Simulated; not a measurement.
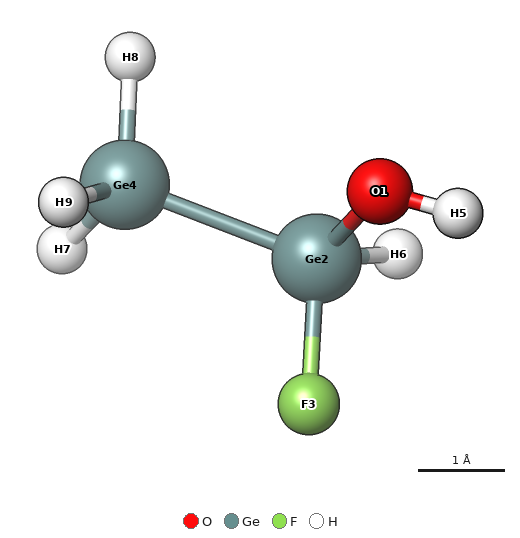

Fig. 1: The input geometry of run 1 (ball-and-stick view, seen at a tilt; atoms are numbered from 1 in the order of the input). Sticks mark near contacts. Bond lengths as drawn: F–Ge 1.75 Å, Ge–Ge 2.42 Å, Ge–H 1.53 to 1.54 Å, Ge–O 1.77 Å and H–O 0.96 Å.

**What a change does: single-point calculation on Ge$_{2}$H$_{5}$OF**

System: Ge$_{2}$H$_{5}$OF.
Method of run 1: RKS PBE0-D4/def2-TZVPP.

The geometry comes from this level: PBE0-D4/def2-TZVP. Text and figures count atoms from 1; the logs count them from 0 in places.

The input, run 1:
```yaml
crystal:
  periodic: [false, false, false]
  atoms:
    - {symbol: O, position_ang: [-0.777333, 0.482109, 1.794197]}
    - {symbol: Ge, position_ang: [-0.793445, 0.408025, 0.026757]}
    - {symbol: F, position_ang: [-0.676393, 2.055748, -0.543950]}
    - {symbol: Ge, position_ang: [1.208065, -0.776242, -0.639139]}
    - {symbol: H, position_ang: [-1.552658, 0.911497, 2.164555]}
    - {symbol: H, position_ang: [-2.172426, -0.061110, -0.482080]}
    - {symbol: H, position_ang: [1.314105, -0.750636, -2.169286]}
    - {symbol: H, position_ang: [1.115347, -2.229568, -0.155953]}
    - {symbol: H, position_ang: [2.423439, -0.086222, -0.012300]}
basis:
  gaussian: {orbitals: def2-TZVPP}
hamiltonian: {xc: pbe0, dispersion: d4}
output: {orbitals: {seedname: orbitals}}
```

Hardware: 4 CPU threads, shared host.

Output (run 1):
```
Functional definition: PBE0
  parameter a = 0.25
  parameter kappa = 0.804
  parameter beta = 0.06672455060314922
  exchange = (1 - a)*pbe_x(kappa = kappa, mu = beta*pi^2/3) + a*exact_x
  correlation = pbe_c(beta = beta)
1404 factors; their error is unknown
mean field evaluation 1: about -117860.1635 eV, gradient 6.5e1 eV
mean field evaluation 2: about -117845.0157 eV, gradient 1.1e2 eV
mean field evaluation 4: about -117866.2282 eV, gradient 6.3e0 eV
mean field evaluation 8: about -117866.8317 eV, gradient 2.3e-1 eV
mean field evaluation 16: about -117866.8318 eV, gradient 2.5e-5 eV
mean field -117866.83179341 eV, -4331.5261753996 hartree, gradient 2.5e-5 eV, S^2 0.000000; 0 other end points of the search recorded, 0 dependent functions left out
reference -117866.83182428 eV, -4331.5261765343 hartree; 43, 43 occupied and 185, 185 virtual orbitals, 1404 factors
Total energy: -117866.97866895 eV, -4331.5315729763 hartree
```

Run 2 used a changed input.

The two runs side by side:

```tsv
quantity	run 1	run 2
outcome	converged	converged
total energy (hartree)	−4331.531573	−4330.780836
HOMO (eV)	−8.47	−8.38
LUMO (eV)	−0.09	0.15
basis functions	228	117
wall time (shared host)	1.4 s	0.75 s
```

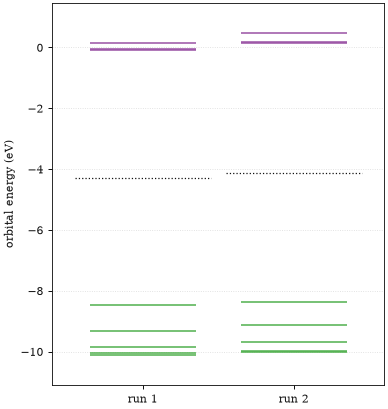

Fig. 2: The five highest filled and three lowest empty orbital energies of the two runs; the dotted lines part filled from empty levels. The HOMO–LUMO gap is 8.38 eV in run 1 and 8.53 eV in run 2.

What was changed in the input?

The change (lines with − go, lines with + come):
```diff
-  gaussian: {orbitals: def2-TZVPP}
+  gaussian: {orbitals: def2-SVP}
```

The total energy of run 2 is 471.1 kcal/mol higher, which measures the change of settings and not a stability. The HOMO goes from −8.47 to −8.38 eV. The LUMO goes from −0.09 to 0.15 eV. The basis functions go from 228 to 117.

Output (run 2):
```
Functional definition: PBE0
  parameter a = 0.25
  parameter kappa = 0.804
  parameter beta = 0.06672455060314922
  exchange = (1 - a)*pbe_x(kappa = kappa, mu = beta*pi^2/3) + a*exact_x
  correlation = pbe_c(beta = beta)
1143 factors; integrals over basis functions are off by at most 1.4e-3 eV
mean field evaluation 1: about -117841.1141 eV, gradient 5.7e1 eV
mean field evaluation 2: about -117829.9576 eV, gradient 9.7e1 eV
mean field evaluation 4: about -117846.3131 eV, gradient 4.8e0 eV
mean field evaluation 8: about -117846.4031 eV, gradient 1.7e-1 eV
mean field evaluation 16: about -117846.4032 eV, gradient 2.7e-5 eV
mean field -117846.40319388 eV, -4330.7754382139 hartree, gradient 2.7e-5 eV, S^2 0.000000; 0 other end points of the search recorded, 0 dependent functions left out
reference -117846.40322179 eV, -4330.7754392398 hartree; 43, 43 occupied and 74, 74 virtual orbitals, 1143 factors
Total energy: -117846.55006646 eV, -4330.7808356818 hartree
```
